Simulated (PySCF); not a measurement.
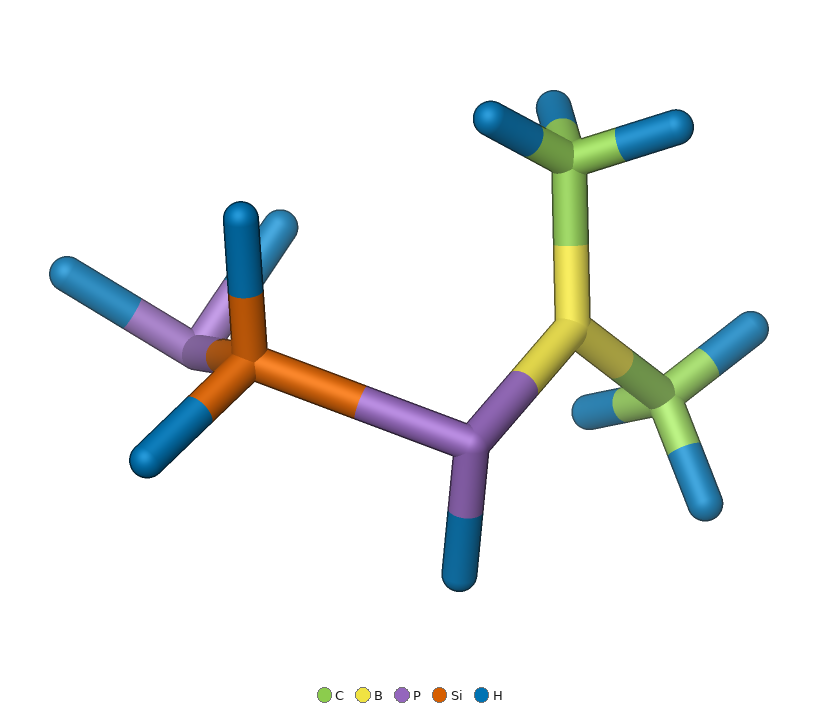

The computed structure is the end point of a PBE0-D3(BJ)/def2-SVP optimisation. No frequency run is at hand to confirm it as a minimum. Program: PySCF 2.14.0.

Tabulate HOMO–LUMO gap (eV), dipole (D), HOMO energy (eV) at these levels: BHandHLYP/aug-pcX-1 (pcseg-1 on H) (def2-SVPD on Si) (def2-SVPD on P); CAM-B3LYP/def2-SVPD; CAM-B3LYP/def2-SVPD in chloroform (IEF-PCM); PBE0/pcSseg-1 in chloroform (IEF-PCM).

```csv
level,HOMO–LUMO gap (eV),dipole (D),HOMO energy (eV)
BHandHLYP/aug-pcX-1 (pcseg-1 on H) (def2-SVPD on Si) (def2-SVPD on P),7.85,1.01,−7.92
CAM-B3LYP/def2-SVPD,8.22,1.02,−8.21
CAM-B3LYP/def2-SVPD in chloroform (IEF-PCM),8.31,1.39,−8.14
PBE0/pcSseg-1 in chloroform (IEF-PCM),6.04,1.64,−7.01
```

Cost: 4 timed runs behind this (inputs of 17 atoms) took 60 s to 1.9 min of wall time each, on one thread (processor not recorded).
